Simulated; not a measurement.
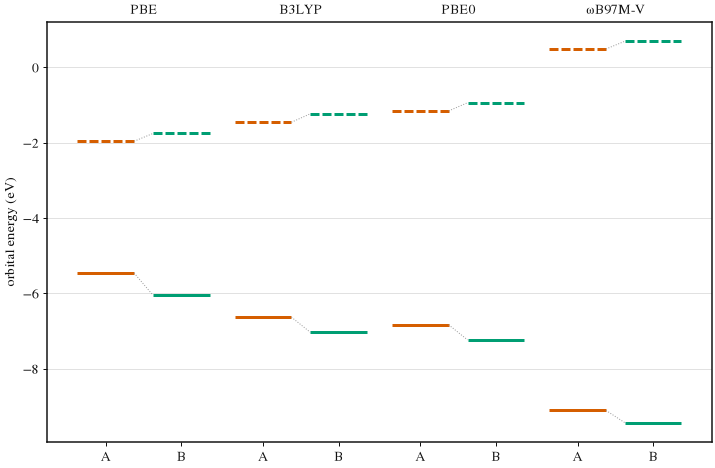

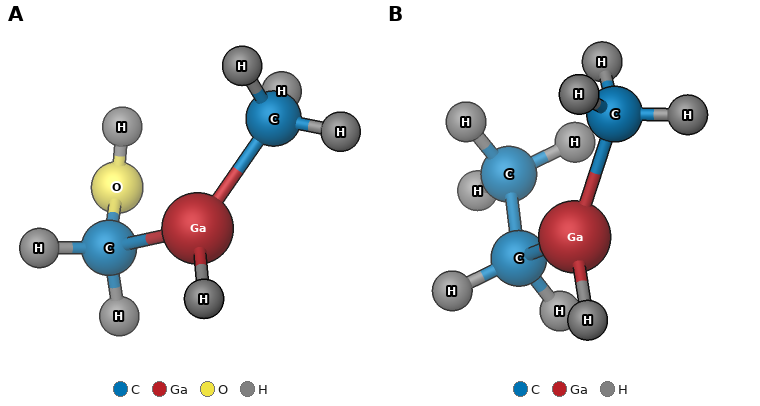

One change: A, C₂H₇GaO (SMILES [CH3][GaH][CH2]O), becomes B, C₃H₉Ga (SMILES C[CH2][GaH][CH3]). OH on C is replaced by CH₃. HOMO (solid) and LUMO (dashed) computed in def2-TZVPP at PBE0-D4/def2-TZVP geometries, both minima by their frequencies, gas phase. Empty levels above zero depend strongly on the basis.

What does the change do to HOMO and LUMO?

PBE: the HOMO falls by 0.59 eV, the LUMO rises by 0.21 eV, and the separation goes from 3.50 to 4.29 eV. B3LYP: the HOMO falls by 0.40 eV, the LUMO rises by 0.22 eV, and the separation goes from 5.17 to 5.80 eV. PBE0: the HOMO falls by 0.40 eV, the LUMO rises by 0.22 eV, and the separation goes from 5.68 to 6.30 eV. ωB97M-V: the HOMO falls by 0.33 eV, the LUMO rises by 0.21 eV, and the separation goes from 9.59 to 10.13 eV.

Do the functionals agree on the effect?

They agree on the direction for both levels; the HOMO shift lies between −0.59 and −0.33 eV and the LUMO shift between 0.21 and 0.22 eV, while the separations themselves differ by up to 6.1 eV between functionals.

Caveats: one conformer of each flexible molecule.
